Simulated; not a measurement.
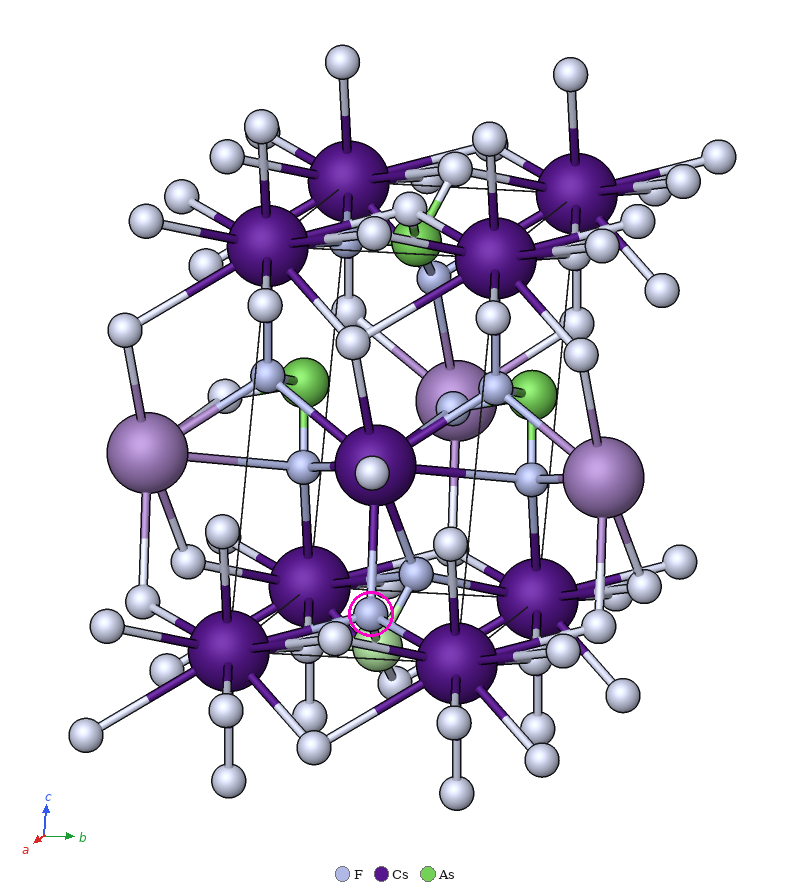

We look at a ball-and-stick model of the crystal slightly off an axis. The parallelepiped is the simulation cell. Neighbours across the faces are drawn wherever a bond reaches them, in fainter colours.

Q: Work out the formula from the picture.

A: Cs2As2F7. The cell holds 2 Cs, 2 As, 7 F, counting shared atoms by their share.

Q: What sits at the ringed site, and what is around it?

A: It is a fluorine atom, bonded to three Cs and one As in a distorted tetrahedral arrangement.

About the cell: it is a known structure type with a point defect put in, with the atoms shaken, and it is unrelaxed. It went into a calculation with the program.

At this level of theory the cell isn't at rest (forces up to 10.0 eV/Å), so its distances can differ from those at equilibrium, the more so the softer the solid.

Cost: the run behind this (11 atoms in its input) needed 48 s of wall time on 2 threads (processor not recorded). The program was a development build.
